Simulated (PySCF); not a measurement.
**Run report: C2H6AlN, geometry relaxation**

System: C2H6AlN.
Method: PBE0-D3(BJ)/def2-SVP geometry optimisation, gas phase (PySCF 2.14.0).

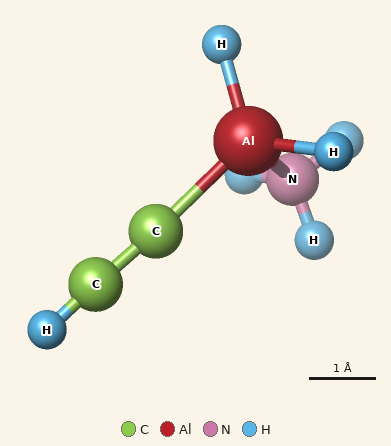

Fig. 1: The input geometry (ball-and-stick view, seen at a tilt). Sticks mark near contacts.

### Input file
```
{"job": {"xc": "PBE0", "basis": "def2-SVP", "d3": "d3bj", "grid": 1, "shake": 0.01, "kind": "geom"}, "charge": 0, "multiplicity": 1}
C      2.646060    -0.515770     0.154290
C      1.517580     0.009690     0.158180
Al    -0.179780     1.024870     0.222790
N     -1.371440    -0.529610    -0.280320
H      3.574690    -0.955240     0.124750
H     -0.804440     1.376820     1.615740
H     -0.522970     1.996660    -0.939040
H     -2.368760    -0.257260    -0.318590
H     -1.135610    -0.885190    -1.170070
H     -1.304890    -1.285910     0.411220
```

The first line tells a small driver script what to run in PySCF; the rest is the geometry in Å.

Machine: 1 CPU thread, shared host.

Command:
```bash
OMP_NUM_THREADS=1 python <driver script> task.json out
```

### What the program printed
```
step   0  E = -376.50983962  max force = 0.077376
step   1  E = -376.51564545  max force = 0.005298
step   2  E = -376.51595287  max force = 0.002636
step   3  E = -376.51609106  max force = 0.001719
step   4  E = -376.51614120  max force = 0.001041
step   5  E = -376.51616994  max force = 0.000389
step   6  E = -376.51618269  max force = 0.000398
optimisation converged
```

### Trajectory as extended XYZ (Å, eV, eV/Å), 7 frames, from step=0 to step=6
```
10
Properties=species:S:1:pos:R:3:forces:R:3 step=0 energy=-10245.35459
C     2.6461   -0.5158    0.1543   -3.9788   1.7807  -0.0193
C     1.5176    0.0097    0.1582    1.6945  -0.4659   0.0953
Al   -0.1798    1.0249    0.2228    0.5399  -0.5695   0.1107
N    -1.3714   -0.5296   -0.2803   -1.3356   0.4181   1.5983
H     3.5747   -0.9552    0.1247    2.0032  -0.9618  -0.0274
H    -0.8044    1.3768    1.6157   -0.0399   0.0849   0.5100
H    -0.5230    1.9967   -0.9390    0.0127   0.4253  -0.5618
H    -2.3688   -0.2573   -0.3186    0.5280  -0.0902   0.0246
H    -1.1356   -0.8852   -1.1701    0.4824  -0.7375  -1.4713
H    -1.3049   -1.2859    0.4112    0.0937   0.1157  -0.2592
10
Properties=species:S:1:pos:R:3:forces:R:3 step=1 energy=-10245.51257
C     2.5302   -0.5769    0.1002    0.2441   0.1700   0.0702
C     1.5333    0.1272    0.2019   -0.0861  -0.1320  -0.0971
Al   -0.1747    1.0812    0.2490    0.0415  -0.0635   0.0023
N    -1.3442   -0.5371   -0.2657   -0.0908   0.0112  -0.2447
H     3.4693   -1.1117    0.0372   -0.2724   0.0235  -0.0051
H    -0.7867    1.4269    1.6843    0.0272  -0.0165   0.0517
H    -0.5121    2.0749   -0.9562    0.0569   0.0071  -0.0482
H    -2.3375   -0.3029   -0.3078   -0.0068   0.0216   0.0227
H    -1.0886   -0.9182   -1.1841    0.0304   0.0621   0.2393
H    -1.2383   -1.2843    0.4203    0.0559  -0.0835   0.0087
10
Properties=species:S:1:pos:R:3:forces:R:3 step=2 energy=-10245.52094
C     2.5290   -0.5629    0.1028    0.1356   0.1232   0.0559
C     1.5264    0.1311    0.1957   -0.0847  -0.0970  -0.0936
Al   -0.1764    1.0775    0.2429   -0.0123   0.0314   0.0518
N    -1.3499   -0.5387   -0.2665   -0.0745   0.0144  -0.0135
H     3.4528   -1.1125    0.0429   -0.0562  -0.0490  -0.0118
H    -0.7632    1.4199    1.6921    0.0003  -0.0102   0.0068
H    -0.5012    2.0779   -0.9627    0.0269  -0.0160  -0.0216
H    -2.3441   -0.3061   -0.3042    0.0135  -0.0109   0.0051
H    -1.0882   -0.9163   -1.1793    0.0323   0.0144   0.0278
H    -1.2347   -1.2907    0.4153    0.0191  -0.0003  -0.0070
10
Properties=species:S:1:pos:R:3:forces:R:3 step=3 energy=-10245.52470
C     2.5338   -0.5513    0.0994   -0.0067   0.0873   0.0399
C     1.5215    0.1293    0.1856   -0.0321  -0.0789  -0.0494
Al   -0.1783    1.0762    0.2463   -0.0274   0.0610   0.0312
N    -1.3542   -0.5365   -0.2632   -0.0200   0.0033   0.0884
H     3.4432   -1.1194    0.0394    0.0578  -0.0548  -0.0127
H    -0.7636    1.4175    1.6976    0.0115  -0.0058  -0.0106
H    -0.4902    2.0726   -0.9670    0.0051  -0.0091  -0.0008
H    -2.3490   -0.3091   -0.3035    0.0035  -0.0205  -0.0098
H    -1.0797   -0.9097   -1.1717    0.0162  -0.0074  -0.0738
H    -1.2328   -1.2904    0.4161   -0.0078   0.0247  -0.0027
10
Properties=species:S:1:pos:R:3:forces:R:3 step=4 energy=-10245.52606
C     2.5393   -0.5455    0.0987   -0.0132   0.0232   0.0214
C     1.5184    0.1230    0.1775   -0.0260  -0.0471  -0.0298
Al   -0.1799    1.0753    0.2462    0.0044   0.0433   0.0175
N    -1.3604   -0.5349   -0.2609    0.0143   0.0010   0.0535
H     3.4460   -1.1197    0.0404    0.0408  -0.0127  -0.0059
H    -0.7533    1.4160    1.7016    0.0028   0.0015  -0.0083
H    -0.4867    2.0706   -0.9692   -0.0061  -0.0047   0.0060
H    -2.3559   -0.3122   -0.3014   -0.0060  -0.0138  -0.0118
H    -1.0817   -0.9040   -1.1706   -0.0024  -0.0039  -0.0448
H    -1.2350   -1.2892    0.4168   -0.0087   0.0131   0.0021
10
Properties=species:S:1:pos:R:3:forces:R:3 step=5 energy=-10245.52684
C     2.5436   -0.5446    0.0965   -0.0050  -0.0147   0.0066
C     1.5144    0.1120    0.1687   -0.0133  -0.0183  -0.0098
Al   -0.1795    1.0745    0.2469    0.0200   0.0114  -0.0010
N    -1.3658   -0.5327   -0.2580    0.0152   0.0003   0.0041
H     3.4538   -1.1155    0.0402    0.0082   0.0171  -0.0008
H    -0.7434    1.4168    1.7046    0.0005   0.0056  -0.0010
H    -0.4853    2.0683   -0.9694   -0.0086   0.0037   0.0060
H    -2.3621   -0.3136   -0.2992   -0.0048  -0.0036  -0.0046
H    -1.0864   -0.8986   -1.1699   -0.0083  -0.0005  -0.0003
H    -1.2388   -1.2874    0.4185   -0.0039  -0.0009   0.0009
10
Properties=species:S:1:pos:R:3:forces:R:3 step=6 energy=-10245.52719
C     2.5467   -0.5466    0.0941    0.0020  -0.0183  -0.0008
C     1.5116    0.1014    0.1615   -0.0039  -0.0019  -0.0018
Al   -0.1776    1.0729    0.2462    0.0205  -0.0092  -0.0064
N    -1.3709   -0.5310   -0.2557    0.0050   0.0023  -0.0188
H     3.4631   -1.1085    0.0402   -0.0092   0.0195   0.0008
H    -0.7319    1.4180    1.7065   -0.0020   0.0054   0.0020
H    -0.4853    2.0678   -0.9684   -0.0063   0.0053   0.0036
H    -2.3674   -0.3125   -0.2958   -0.0015   0.0035   0.0021
H    -1.0942   -0.8958   -1.1693   -0.0052   0.0000   0.0184
H    -1.2435   -1.2866    0.4196    0.0006  -0.0067   0.0007
```

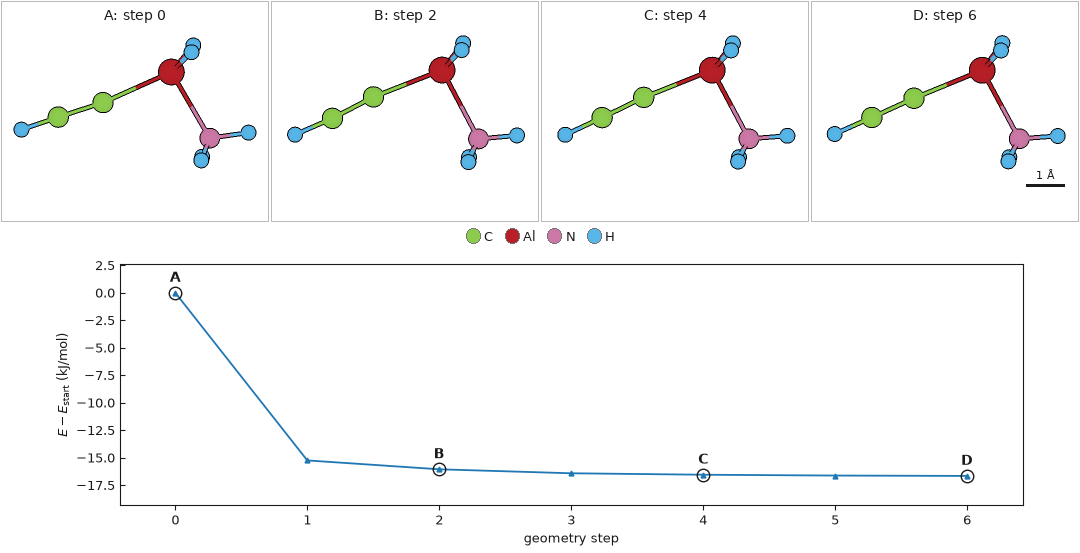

Fig. 2: Frames of the relaxation (ball-and-stick view, seen at an oblique angle) above the curves, on which the letters mark them (steps are counted from 0).

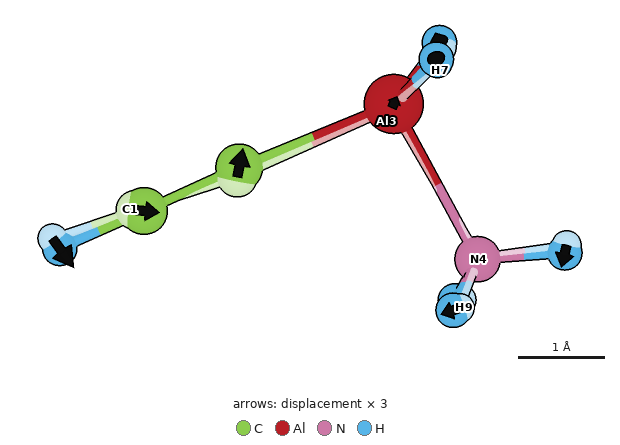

Fig. 3: Start (faint) and end (solid) with the displacements as black arrows, magnified 3 times (ball-and-stick view, seen at an oblique angle). The two geometries are laid on each other by the best rigid fit. The largest move after the best rigid fit is that of H5, 0.15 Å. By element the largest moves are H 0.15 Å, C 0.12 Å, Al 0.05 Å, N 0.03 Å. Among the contacts that change: C1–H5 1.028 → 1.076 Å, Al3–H7 1.553 → 1.600 Å, Al3–N4 2.022 → 2.061 Å, N4–H9 0.987 → 1.022 Å. Among the angles that change: C1–C2–Al3 173.8° → 177.8°, H6–Al3–H7 115.9° → 119.5°, C2–Al3–H7 119.1° → 116.3°. The energy falls by 16.7 kJ/mol in 6 geometry steps. The largest force component goes from 4 to 0.021 eV/Å. (Atoms are counted from 1 in the order of the input.)

### Results in brief

- outcome: converged
- total energy: −376.516183 hartree
- dipole moment: 5.64 D
- point group: Cs
- wall time: 11 s
- peak memory: 0.38 GiB

Hardware: one thread of AMD EPYC 9R45. The machine was shared with other jobs.
